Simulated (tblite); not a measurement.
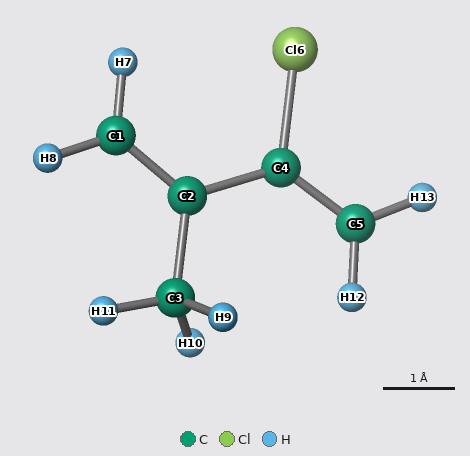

*The starting structure (ball-and-stick view, seen at a tilt; atoms are numbered from 1 in the order of the input).*

Bond lengths as drawn: C–C 1.33 to 1.50 Å, C–Cl 1.74 Å and C–H 1.07 to 1.09 Å.

**C$_{5}$H$_{7}$Cl: molecular dynamics (part 1 of 3)**

C$_{5}$H$_{7}$Cl, SMILES C=C(C)C(=C)Cl, computed with GFN2-xTB Langevin dynamics, gas phase (tblite 0.8.0).

### Input file
```
{"job": {"kind": "md", "xc": "GFN2-xTB", "basis": "xTB", "temperature": 300, "steps": 2000, "every": 50}, "charge": 0, "multiplicity": 1}
C     -1.291197     1.325388    -0.088677
C     -0.438351     0.306327    -0.013441
C     -0.925310    -1.098471     0.198325
C      1.009449     0.480742    -0.128558
C      1.919850    -0.485707    -0.060830
Cl     1.574381     2.107792    -0.376047
H     -0.967607     2.339643    -0.240015
H     -2.352576     1.171335     0.000129
H     -0.511353    -1.512447     1.115696
H     -0.625485    -1.736170    -0.631024
H     -2.009037    -1.110228     0.270903
H      1.642383    -1.512400     0.089862
H      2.970465    -0.275318    -0.154050
```

The first line tells a small driver script what to run in tblite; the rest is the geometry in Å.

Run as:
```bash
OMP_NUM_THREADS=1 python <driver script> task.json out
```

### Log
```
t/fs     T/K      E/eV
    0.0   250.0   -510.86031
   25.0   164.3   -510.58660
   50.0   211.4   -510.54872
   75.0   234.7   -510.54742
  100.0   288.2   -510.47650
  125.0   256.7   -510.33348
  150.0   273.4   -510.34885
  175.0   372.7   -510.44311
  200.0   367.7   -510.36827
  225.0   363.3   -510.44416
  250.0   389.3   -510.48562
  275.0   235.7   -510.35804
  300.0   293.4   -510.44963
  325.0   299.1   -510.52638
  350.0   251.7   -510.41988
  375.0   311.3   -510.54705
  400.0   251.3   -510.45425
  425.0   423.6   -510.64036
  450.0   248.4   -510.33325
  475.0   267.8   -510.44097
  500.0   257.7   -510.39714
  525.0   284.4   -510.30799
  550.0   334.6   -510.38986
  575.0   388.2   -510.35860
  600.0   290.6   -510.38377
  625.0   306.8   -510.44178
  650.0   339.4   -510.45050
  675.0   247.0   -510.31537
  700.0   289.1   -510.24087
  725.0   353.8   -510.40260
  750.0   294.1   -510.29756
  775.0   379.9   -510.41176
  800.0   206.1   -510.33601
  825.0   287.2   -510.49346
  850.0   244.9   -510.50000
  875.0   301.3   -510.48679
  900.0   388.2   -510.58056
  925.0   294.4   -510.44784
  950.0   274.6   -510.56725
  975.0   212.4   -510.55059
 1000.0   260.8   -510.58536
```

### Trajectory as extended XYZ (Å, eV, eV/Å), 41 frames, from step=0 to step=40
```
13
Properties=species:S:1:pos:R:3:forces:R:3 step=0 time_fs=0.0 energy=-510.86031 temperature=250.0
C    -1.2912    1.3254   -0.0887   -0.0019   0.0026  -0.0014
C    -0.4384    0.3063   -0.0134    0.0003   0.0041   0.0017
C    -0.9253   -1.0985    0.1983    0.0013  -0.0026   0.0010
C     1.0094    0.4807   -0.1286    0.0010   0.0008  -0.0016
C     1.9198   -0.4857   -0.0608   -0.0033  -0.0002   0.0013
Cl    1.5744    2.1078   -0.3760    0.0016  -0.0067   0.0014
H    -0.9676    2.3396   -0.2400    0.0019   0.0024   0.0004
H    -2.3526    1.1713    0.0001   -0.0032  -0.0008  -0.0006
H    -0.5114   -1.5124    1.1157    0.0031   0.0004   0.0073
H    -0.6255   -1.7362   -0.6310    0.0015  -0.0008  -0.0067
H    -2.0090   -1.1102    0.2709   -0.0008   0.0001  -0.0014
H     1.6424   -1.5124    0.0899    0.0073   0.0016  -0.0003
H     2.9705   -0.2753   -0.1540   -0.0089  -0.0008  -0.0011
13
Properties=species:S:1:pos:R:3:forces:R:3 step=1 time_fs=25.0 energy=-510.58660 temperature=164.3
C    -1.4018    1.2878   -0.1467    0.5842  -0.2439   0.7157
C    -0.4645    0.3534    0.0297   -0.5496  -0.9066  -0.6163
C    -0.9363   -1.0670    0.2057   -1.3984   0.0157  -0.3308
C     0.9633    0.5027   -0.1095    1.6695  -1.2670   0.1821
C     1.9049   -0.4951   -0.0459   -2.1715   2.1285   0.2412
Cl    1.6159    2.0753   -0.3822   -0.2188   0.4481  -0.1008
H    -1.1290    2.3067   -0.1974    0.0516   0.7849  -0.3160
H    -2.4377    1.0466   -0.0103   -0.0963   0.0752  -0.1558
H    -0.5460   -1.5155    1.0917    0.2280  -0.1399   0.7142
H    -0.6553   -1.7390   -0.6153   -0.1706   0.4208   0.0174
H    -2.0636   -1.0228    0.2978    1.2415  -0.3711  -0.1701
H     1.6256   -1.4711    0.2260   -0.0170  -0.7928  -0.0120
H     2.9110   -0.1911   -0.0959    0.8475  -0.1518  -0.1688
13
Properties=species:S:1:pos:R:3:forces:R:3 step=2 time_fs=50.0 energy=-510.54872 temperature=211.4
C    -1.3961    1.3689   -0.0931    0.5998   0.4762  -0.8838
C    -0.5313    0.3635   -0.0029   -0.4977  -1.4002   0.8136
C    -1.0351   -1.0955    0.3148    0.5230   1.7940   0.3902
C     0.9112    0.5100   -0.0391    0.7082  -0.2359  -0.5804
C     1.7746   -0.5088    0.0675   -0.3163  -0.7254  -0.7832
Cl    1.6071    2.1007   -0.4251   -0.4826  -0.5193   0.3468
H    -1.0507    2.3650   -0.4291   -0.4487  -0.7058   0.5876
H    -2.4420    1.1546   -0.0425   -0.2629   0.2761   0.0165
H    -0.6359   -1.3815    1.2937   -0.1980   0.0256  -0.1835
H    -0.6713   -1.7873   -0.4169    0.0614  -0.2225  -0.4186
H    -2.1192   -1.1178    0.3404    0.0458   0.0578  -0.0093
H     1.3696   -1.5651    0.0869    0.9217   1.5029   0.2919
H     2.8410   -0.3386   -0.1257   -0.6537  -0.3236   0.4120
13
Properties=species:S:1:pos:R:3:forces:R:3 step=3 time_fs=75.0 energy=-510.54742 temperature=234.7
C    -1.3965    1.3712   -0.0822    0.2536  -0.3094   0.2722
C    -0.5381    0.3665    0.0775   -1.0080  -1.1343  -1.2111
C    -1.0720   -1.0681    0.3004    1.4285   1.5331   1.1065
C     0.9067    0.4904   -0.1795   -1.6763   1.2726   0.8927
C     1.7144   -0.4953    0.0639    1.4571  -0.7340   0.2683
Cl    1.5145    2.0772   -0.4585    0.1327   0.2485  -0.2920
H    -0.9622    2.3284   -0.2408   -0.2874   0.6728  -0.1775
H    -2.4697    1.2601    0.0069    0.3458   0.1008   0.0779
H    -0.5832   -1.3790    1.2427   -0.5818  -0.2833  -0.4057
H    -0.7957   -1.7107   -0.4958    0.3718  -0.5273  -0.6330
H    -2.1304   -1.0722    0.3862   -0.7156   0.1188   0.2445
H     1.3207   -1.4184    0.3610   -0.2011  -1.0483   0.1383
H     2.7746   -0.4130    0.0703    0.4806   0.0899  -0.2813
13
Properties=species:S:1:pos:R:3:forces:R:3 step=4 time_fs=100.0 energy=-510.47650 temperature=288.2
C    -1.3667    1.3865   -0.0302   -0.2323   1.4810   0.3176
C    -0.5767    0.3510   -0.0452    0.7009  -2.3390   1.2911
C    -1.1353   -1.0199    0.2950    0.3383  -0.0345  -0.8137
C     0.8853    0.4322   -0.0279   -1.2331   2.1021  -1.7326
C     1.8169   -0.4695    0.0780    0.3782  -0.9898   0.6065
Cl    1.4340    2.0678   -0.5578    0.1082  -0.5877   0.3349
H    -0.9182    2.3408   -0.1314    0.0309   0.8235  -0.2154
H    -2.3889    1.4085    0.2559   -0.5613  -0.3826  -0.3254
H    -0.6316   -1.3532    1.2098   -0.3871  -0.2110  -0.3509
H    -0.9836   -1.7347   -0.5476    0.1434   0.4043   0.7463
H    -2.2071   -0.9136    0.4212   -0.0027  -0.1787   0.2768
H     1.6233   -1.4880    0.3727    0.0001   0.0608  -0.1038
H     2.8204   -0.1387    0.0074    0.7166  -0.1485  -0.0313
13
Properties=species:S:1:pos:R:3:forces:R:3 step=5 time_fs=125.0 energy=-510.33348 temperature=256.7
C    -1.3402    1.4348    0.0984    1.4597   0.1773  -0.7362
C    -0.5350    0.3499    0.1167   -1.1686   0.2296   0.3124
C    -1.2415   -0.9979    0.3281    1.1583  -0.1205  -1.9275
C     0.9175    0.4626   -0.1536   -0.4023  -0.7115   1.2677
C     1.8686   -0.4563    0.0999   -1.0818  -0.6067  -1.2927
Cl    1.3797    2.0334   -0.6306    0.5658   0.4611  -0.3580
H    -0.9017    2.4353   -0.0505   -0.5364  -0.6285   0.1478
H    -2.3981    1.3576   -0.0042   -0.2951  -0.0139   0.4945
H    -0.8279   -1.5654    1.1717   -0.1527   0.1970  -0.4360
H    -1.0321   -1.5437   -0.6794   -0.5247   0.3527   1.7974
H    -2.3248   -0.8516    0.4448    0.6267  -0.1054  -0.0235
H     1.5009   -1.4824    0.3232    0.7205   0.9662   0.0297
H     2.8613   -0.3081   -0.3333   -0.3694  -0.1975   0.7244
13
Properties=species:S:1:pos:R:3:forces:R:3 step=6 time_fs=150.0 energy=-510.34885 temperature=273.4
C    -1.3492    1.4815    0.2046   -0.8840   0.1469   0.1914
C    -0.5953    0.3867    0.1258   -0.9336   0.7831   0.3062
C    -1.1741   -0.9783    0.2497   -0.3756  -0.1732   1.1279
C     0.8213    0.4717   -0.0537    1.9013  -1.0296  -0.7697
C     1.7806   -0.4982    0.0635   -1.3451   2.8492   0.3021
Cl    1.4206    1.9798   -0.7187   -0.1467   0.0055   0.0495
H    -0.9435    2.4757    0.0073   -0.4519  -0.4386   0.3397
H    -2.4134    1.3319    0.4858    0.8998   0.5514  -0.4827
H    -0.7922   -1.3800    1.2022    0.0421  -0.3946  -0.5553
H    -0.7739   -1.4496   -0.6240   -0.1188  -1.0530  -0.1233
H    -2.2874   -1.0807    0.3268    1.0246   0.5477  -0.4041
H     1.5943   -1.3409    0.6511   -0.0714  -1.1485   0.1855
H     2.7619   -0.0865   -0.0499    0.4593  -0.6464  -0.1672
13
Properties=species:S:1:pos:R:3:forces:R:3 step=7 time_fs=175.0 energy=-510.44311 temperature=372.7
C    -1.4876    1.4807    0.2489    0.6489  -0.9876   0.3318
C    -0.6561    0.4509    0.1130    0.7137  -1.0292  -0.6111
C    -1.1074   -1.0019    0.1856   -1.6198   2.0268   1.9872
C     0.8030    0.4959   -0.1149    0.1319  -0.4863   0.9250
C     1.6538   -0.4921    0.2292   -1.1426   0.8459  -0.0641
Cl    1.4332    1.9388   -0.7620    0.1547   0.6337  -0.3007
H    -1.1476    2.4449    0.5029    0.2388   0.8724  -0.3716
H    -2.5206    1.2711    0.3410   -0.7062   0.0575   0.1360
H    -0.9103   -1.2903    1.2239    0.5043  -0.4487  -0.3108
H    -0.7254   -1.6193   -0.5484    0.8547  -1.1071  -1.0938
H    -2.1881   -1.0230    0.1832   -0.4766  -0.0353  -0.4898
H     1.2030   -1.3543    0.6984    0.6712  -0.0145  -0.1257
H     2.7095   -0.3498    0.1110    0.0269  -0.3276  -0.0126
13
Properties=species:S:1:pos:R:3:forces:R:3 step=8 time_fs=200.0 energy=-510.36827 temperature=367.7
C    -1.5284    1.4300    0.2882    1.2375   0.2643  -0.9742
C    -0.7310    0.3767    0.1484    1.5568  -0.0994   0.0278
C    -1.2298   -1.0412    0.1944   -0.6649  -0.7440  -0.2913
C     0.7721    0.5044    0.0116   -1.7832   1.1840  -0.9989
C     1.6005   -0.4345    0.3653    1.2400  -2.3990  -0.4285
Cl    1.4653    1.9385   -0.8027   -0.6491  -0.4795   0.5712
H    -1.1363    2.4084    0.0039   -0.2984  -0.2358   0.6803
H    -2.5542    1.2996    0.4775   -0.8818   0.1075   0.0414
H    -1.1461   -1.4934    1.2007    0.4537   0.0756  -0.6157
H    -0.8289   -1.7176   -0.6308   -0.0690   0.9803   1.2900
H    -2.3087   -1.0199    0.0168   -0.0110   0.0971  -0.0452
H     1.1971   -1.4392    0.6656    0.7146   1.3073   0.0352
H     2.6666   -0.3840    0.0649   -0.8451  -0.0583   0.7079
13
Properties=species:S:1:pos:R:3:forces:R:3 step=9 time_fs=225.0 energy=-510.44416 temperature=363.3
C    -1.5425    1.3974    0.1646   -1.0135  -0.0207  -0.5685
C    -0.7224    0.3503    0.1974   -0.1179   0.7496  -0.2850
C    -1.3034   -0.9938    0.2711   -0.9476  -2.4907  -1.9717
C     0.7272    0.4515    0.0645   -0.4466   0.5474  -0.1621
C     1.5733   -0.4722    0.4645    0.7275   0.9049  -0.1545
Cl    1.4129    1.8405   -0.7914   -0.5038  -0.2971   0.2605
H    -1.1371    2.4035    0.1302   -0.4785  -0.2032  -0.0483
H    -2.6518    1.1879    0.0390    1.5677   0.7498   0.5427
H    -1.2213   -1.5157    1.2155    0.3571   0.1308   0.1980
H    -0.8736   -1.6942   -0.5524   -0.3207   1.0506   1.3591
H    -2.4008   -0.9994    0.0292    0.8703   0.3311   0.3178
H     1.3023   -1.2755    1.0664   -0.3710  -1.0992   0.5419
H     2.6012   -0.2523    0.3116    0.6771  -0.3533  -0.0299
13
Properties=species:S:1:pos:R:3:forces:R:3 step=10 time_fs=250.0 energy=-510.48562 temperature=389.3
C    -1.4848    1.4656    0.1177   -0.6284  -0.6070   0.5196
C    -0.7611    0.3628    0.1687    1.2349  -0.4329   0.2205
C    -1.3457   -0.9820    0.3511   -0.3176  -2.3321  -0.8578
C     0.7505    0.4106    0.0926   -0.3774  -1.3761   0.0284
C     1.5980   -0.5718    0.4893   -1.5891   1.1813   0.2116
Cl    1.3158    1.7669   -0.7666    0.4851   0.5120  -0.1600
H    -1.0198    2.4033    0.0786    0.2151   1.0401  -0.2103
H    -2.5490    1.4072    0.2854    0.0493   0.1501  -0.2475
H    -1.0796   -1.4551    1.2944   -0.0567   0.3696   0.3088
H    -0.9405   -1.7076   -0.3926    0.2330   0.5715   0.1445
H    -2.4270   -1.1647    0.1972    0.3593   1.0700   0.3485
H     1.0953   -1.3789    1.0193    0.7515   0.0630  -0.1874
H     2.6727   -0.4581    0.4752   -0.3588  -0.2094  -0.1190
13
Properties=species:S:1:pos:R:3:forces:R:3 step=11 time_fs=275.0 energy=-510.35804 temperature=235.7
C    -1.4180    1.4631    0.1191   -0.6609   0.8881  -0.4425
C    -0.8045    0.3033    0.2022    1.3416  -0.7818  -0.0380
C    -1.4486   -1.0382    0.4198   -0.3966   0.5506   1.0144
C     0.6557    0.3021    0.0364    0.4650  -0.9518   1.0499
C     1.5137   -0.6174    0.5366   -0.3079   0.3481  -1.8690
Cl    1.2596    1.7291   -0.7312    0.5272  -0.1563  -0.0881
H    -0.9588    2.4443   -0.0852   -0.2654  -0.9366   0.3107
H    -2.4741    1.4386    0.1263   -0.9370   0.3296   0.2317
H    -1.1475   -1.5649    1.3270    0.0873   0.5283   0.2062
H    -1.3107   -1.7419   -0.3312    1.1738  -0.9833  -1.8178
H    -2.5147   -0.9919    0.3947   -0.9443   0.6829   0.5635
H     1.1644   -1.5831    0.9030    0.2496   0.6651   0.0733
H     2.5383   -0.5372    0.1546   -0.3326  -0.1829   0.8057
13
Properties=species:S:1:pos:R:3:forces:R:3 step=12 time_fs=300.0 energy=-510.44963 temperature=293.4
C    -1.6023    1.3795    0.1462   -0.9157   0.1151  -0.4515
C    -0.8468    0.2863    0.1688    0.1664  -0.5273   0.2574
C    -1.5751   -0.9593    0.5280   -0.4668  -1.6176  -0.0546
C     0.6131    0.2657    0.0650   -0.0010  -0.0403  -0.2704
C     1.4367   -0.7224    0.4287   -0.6179   0.6266   0.2497
Cl    1.2965    1.7165   -0.6639   -0.0319  -0.3493   0.2434
H    -1.2269    2.3372   -0.1440    0.0701   0.2847   0.1438
H    -2.7057    1.2886    0.2890    1.1966   0.3028  -0.1322
H    -1.2845   -1.4426    1.4542    0.2782   0.4052   0.3737
H    -1.6750   -1.8294   -0.1409    1.0292   0.5267  -0.6012
H    -2.6001   -0.6861    0.5820   -0.9926   0.3024   0.6128
H     1.1093   -1.6257    0.9049   -0.2738  -0.0362  -0.0887
H     2.4867   -0.5699    0.4307    0.5593   0.0071  -0.2822
```

The tblite run behind this (13 atoms in its input) took 11 s of wall time on one thread of Intel Xeon Platinum 8488C, with a peak memory of 0.18 GiB. The host was shared, so the time is rough.
